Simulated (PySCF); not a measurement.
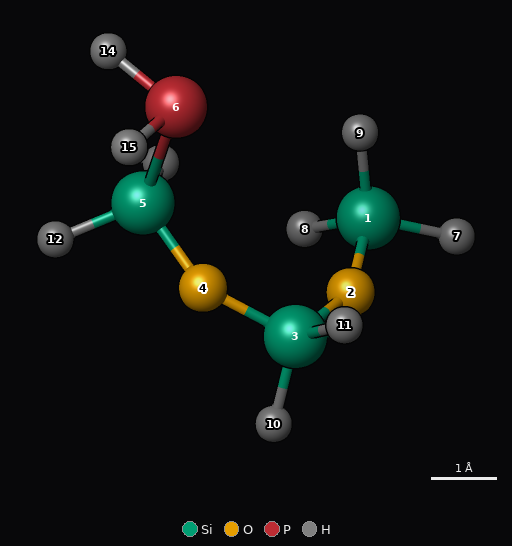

Fig. 1: The input geometry (ball-and-stick view, seen at a tilt; atoms are numbered from 1 in the order of the input). Bond lengths as drawn: H–P 1.39 Å, H–Si 1.45 to 1.47 Å, O–Si 1.61 to 1.62 Å and P–Si 2.24 Å.

## Spin–spin coupling calculation, with input and output: Si3PH9O2

Si3PH9O2, SMILES [SiH3]O[SiH2]O[SiH2]P, computed with LC-wPBE/pcSseg-1 indirect spin-spin coupling, non-relativistic, gas phase (PySCF 2.14.0).

The geometry comes from this level: GFN2-xTB. It belongs to a series of runs on one base structure; here: LC-wPBE/pcSseg-1; guess sap. Figures and captions count atoms from 1; the log counts them from 0 in places.

The program's output:
```
final grid: 118472 points
cycle   1  E = -1364.2586314272  dE = -2.085e-01  |g| = 2.326e+00  |ddm| = 4.948e+00
cycle   2  E = -1364.1917533018  dE =  6.688e-02  |g| = 2.778e+00  |ddm| = 3.635e+00
cycle   3  E = -1365.3134116210  dE = -1.122e+00  |g| = 2.129e-01  |ddm| = 1.174e+00
cycle   4  E = -1365.3241723649  dE = -1.076e-02  |g| = 3.803e-02  |ddm| = 2.327e-01
cycle   5  E = -1365.3245965537  dE = -4.242e-04  |g| = 1.327e-02  |ddm| = 6.967e-02
cycle   6  E = -1365.3246500577  dE = -5.350e-05  |g| = 5.864e-03  |ddm| = 2.568e-02
cycle   7  E = -1365.3246576211  dE = -7.563e-06  |g| = 1.760e-03  |ddm| = 6.572e-03
cycle   8  E = -1365.3246591622  dE = -1.541e-06  |g| = 4.103e-04  |ddm| = 3.959e-03
cycle   9  E = -1365.3246590075  dE =  1.548e-07  |g| = 8.834e-05  |ddm| = 1.135e-03
cycle  10  E = -1365.3246590140  dE = -6.511e-09  |g| = 2.804e-05  |ddm| = 3.207e-04
cycle  11  E = -1365.3246590144  dE = -4.584e-10  |g| = 8.291e-06  |ddm| = 7.439e-05
converged SCF energy = -1365.3246590144

Indirect spin-spin couplings (Hz)
  i      j    bonds     total        FC       PSO       DSO        SD
  0 Si   1 O    1      1.587     5.981    -4.854     0.067     0.393
  0 Si   2 Si   2     -3.035    -3.362     0.119    -0.052     0.260
  0 Si   3 O    3      0.030     0.027     0.006    -0.006     0.003
  0 Si   4 Si   4      0.351     0.350     0.010     0.005    -0.013
  0 Si   5 P    5     -0.400    -0.415     0.000     0.007     0.008
  0 Si   6 H    1   -216.130  -216.602     1.084    -0.264    -0.348
  0 Si   7 H    1   -206.077  -206.542     1.075    -0.281    -0.329
  0 Si   8 H    1   -204.981  -205.440     1.084    -0.291    -0.334
  0 Si   9 H    3     -1.518    -1.518    -0.202     0.255    -0.054
  0 Si  10 H    3     -0.960    -0.960    -0.184     0.232    -0.048
  0 Si  12 H    5     -0.449    -0.433     0.120    -0.203     0.066
  1 O    2 Si   1      0.672     6.437    -6.105     0.084     0.256
  1 O    4 Si   3      0.075     0.098    -0.020    -0.001    -0.003
  1 O    6 H    2     -9.485    -9.520    -0.011     0.046         -
  1 O    7 H    2     -5.402    -5.434    -0.063     0.094         -
  1 O    8 H    2     -4.597    -4.628    -0.071     0.101         -
  1 O    9 H    2    -11.172   -11.407     0.157     0.078         -
  1 O   10 H    2    -10.544   -10.781     0.162     0.075         -
  1 O   12 H    4     -0.167    -0.088     0.014    -0.094         -
  2 Si   3 O    1     -2.420     3.044    -5.851     0.087     0.300
  2 Si   4 Si   2     -3.521    -3.777     0.104    -0.042     0.193
  2 Si   5 P    3      0.216     0.155     0.005     0.022     0.035
  2 Si   6 H    3     -3.795    -3.777    -0.214     0.261    -0.064
  2 Si   7 H    3      0.288     0.244    -0.088     0.149    -0.017
  2 Si   8 H    3      0.298     0.250    -0.062     0.118    -0.009
  2 Si   9 H    1   -251.131  -251.410     1.180    -0.455    -0.446
  2 Si  10 H    1   -246.900  -247.179     1.182    -0.463    -0.441
  2 Si  11 H    3     -3.637    -3.623    -0.207     0.252    -0.059
  2 Si  12 H    3     -0.172    -0.211    -0.049     0.094    -0.008
  3 O    4 Si   1     -1.778     3.342    -5.495     0.079     0.297
  3 O    5 P    2    -11.582   -11.063     0.431    -0.003    -0.947
  3 O    6 H    4     -0.157    -0.225    -0.097     0.166         -
  3 O    9 H    2    -12.729   -12.945     0.176     0.040         -
  3 O   10 H    2     -8.944    -9.176     0.160     0.072         -
  3 O   11 H    2    -11.359   -11.394     0.025     0.010         -
  3 O   12 H    2     -3.564    -3.586    -0.068     0.091         -
  3 O   13 H    3     -3.813    -4.013    -0.007     0.207         -
  3 O   14 H    3      0.456     0.502    -0.017    -0.029         -
  4 Si   5 P    1     -2.150    -0.631     8.592    -0.089   -10.022
  4 Si   6 H    5     -0.247    -0.340    -0.097     0.184     0.006
  4 Si   7 H    5     -0.363    -0.337     0.028    -0.065     0.012
  4 Si   8 H    5     -0.474    -0.450     0.069    -0.127     0.034
  4 Si   9 H    3     -2.705    -2.678    -0.216     0.251    -0.062
  4 Si  10 H    3     -0.154    -0.145    -0.152     0.187    -0.045
  4 Si  11 H    1   -225.416  -225.796     1.122    -0.377    -0.366
  4 Si  12 H    1   -202.304  -202.685     1.120    -0.412    -0.326
  4 Si  13 H    2      6.103     6.069     0.181    -0.029    -0.118
  4 Si  14 H    2      9.228     8.997     0.313    -0.013    -0.069
  5 P    6 H    6     -0.167    -0.012     0.083    -0.233    -0.004
  5 P    7 H    6      0.193     0.303     0.031    -0.137    -0.003
  5 P    8 H    6      0.394     0.400    -0.219     0.244    -0.032
  5 P    9 H    4      0.402     0.584     0.240    -0.412    -0.009
  5 P   10 H    4     -0.322    -0.315    -0.014     0.098    -0.091
  5 P   11 H    2     -6.212    -5.245    -0.355    -0.409    -0.203
  5 P   12 H    2     32.657    33.287    -0.417    -0.222     0.009
  5 P   13 H    1    149.230   141.241     7.820     0.410    -0.242
  5 P   14 H    1    147.645   140.295     7.246     0.423    -0.319
  6 H    7 H    2      7.061     8.380     0.929    -2.247         -
  6 H    8 H    2      7.124     8.439     0.918    -2.233         -
  6 H    9 H    4     -0.466    -0.088     0.538    -0.917         -
  6 H   10 H    4     -0.418    -0.113     0.448    -0.753         -
  6 H   11 H    6     -0.274     0.244     0.532    -1.049         -
  6 H   13 H    7     -0.383    -0.002     0.356    -0.737         -
  6 H   14 H    7     -0.423    -0.010     0.409    -0.823         -
  7 H    8 H    2      8.886    10.064     0.829    -2.006         -
  7 H    9 H    4     -0.303    -0.149     0.214    -0.367         -
  7 H   12 H    6      0.816     0.044    -0.798     1.571         -
  7 H   13 H    7     -0.189    -0.006     0.172    -0.354         -
  7 H   14 H    7     -0.347     0.034     0.374    -0.755         -
  8 H   10 H    4     -0.253    -0.133     0.168    -0.287         -
  8 H   11 H    6     -0.244     0.180     0.384    -0.807         -
  8 H   12 H    6      0.935     0.139    -0.797     1.593         -
  8 H   14 H    7     -0.330     0.012     0.270    -0.613         -
  9 H   10 H    2     24.527    26.019     1.050    -2.542         -
  9 H   11 H    4     -0.312    -0.129     0.340    -0.523         -
  9 H   12 H    4     -0.521    -0.123     0.495    -0.893         -
  9 H   13 H    5     -0.506     0.047     0.574    -1.127         -
  9 H   14 H    5     -0.362    -0.039     0.399    -0.723         -
 10 H   11 H    4     -0.346     0.205     0.720    -1.271         -
 10 H   12 H    4     -0.394     0.149     0.624    -1.166         -
 10 H   13 H    5     -0.585    -0.062     0.457    -0.979         -
 11 H   12 H    2      9.409    10.502     0.767    -1.861         -
 11 H   13 H    3      0.153     0.195     0.007    -0.049         -
 11 H   14 H    3      4.033     3.866    -0.176     0.344         -
 12 H   13 H    3     -1.184    -1.167    -0.014    -0.002         -
 12 H   14 H    3      6.348     7.550     0.872    -2.074         -
 13 H   14 H    2    -13.438   -13.382     0.795    -0.851         -
```

This output came from the following input.

The input:
```
{"job": {"kind": "j", "xc": "LC-wPBE", "basis": "pcSseg-1", "scf": {"guess": "sap"}}, "charge": 0, "multiplicity": 1}
Si    -2.494477     0.065687     0.728987
O     -1.916393    -0.159796    -0.769409
Si    -0.731697    -0.392095    -1.838613
O      0.677214    -0.640901    -1.077725
Si     1.595239    -0.488546     0.245290
P      2.417176     1.594334     0.284188
H     -3.893217     0.414413     0.495285
H     -2.346268    -1.190955     1.465006
H     -1.743741     1.142949     1.373873
H     -1.011564    -1.638666    -2.531470
H     -0.611151     0.827233    -2.622051
H      2.575499    -1.562097     0.070229
H      0.789922    -0.685804     1.453660
H      3.276966     1.353964     1.343598
H      3.412079     1.368268    -0.654071
```

The first line tells a small driver script what to run in PySCF; the rest is the geometry in Å.

Launch command:
```bash
OMP_NUM_THREADS=1 python <driver script> task.json out
```

Key numbers:

```json
{"quantity": "outcome", "value": "converged"}
{"quantity": "total energy", "value": "−1365.324659 hartree"}
{"quantity": "HOMO", "value": "−10.13 eV"}
{"quantity": "LUMO", "value": "2.13 eV"}
{"quantity": "dipole moment", "value": "1.07 D"}
{"quantity": "hardware", "value": "1 CPU thread, shared host"}
{"quantity": "wall time", "value": "2 min"}
{"quantity": "peak memory", "value": "0.9 GiB"}
```

Settings noted for this run: LC-wPBE/pcSseg-1; guess sap.

Hardware: one thread of Intel Xeon at 2.7 GHz. The machine was shared with other jobs.
